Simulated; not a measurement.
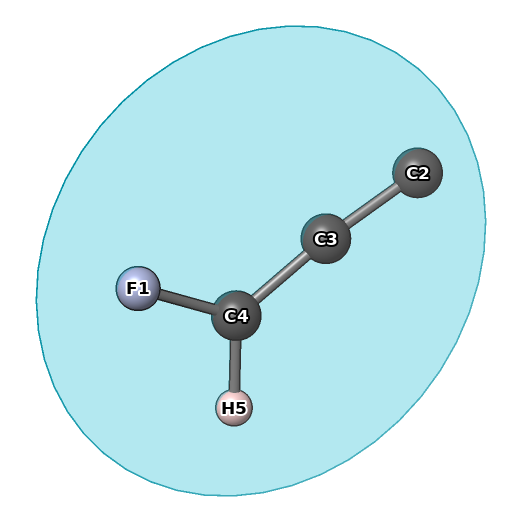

A disc through the centre of mass is drawn in. Depth is shown by fading: the farther an atom, the more it takes the colour of the background. The geometry was computed by an optimisation with PBE0-D4/def2-TZVP. No frequency run is at hand to confirm it as a minimum.

Question: Is the plane of the disc a mirror plane of the structure?

Answer: Yes. The reflection leaves F1, C2, C3, C4, H5 in place. The point group is Cs.

Time and hardware: the PBE0-D4/def2-TZVP run behind this (5 atoms in its input) took 7 s of wall time on 2 threads of Intel Xeon 6975P-C. The host was shared with other jobs. The program was a development build.
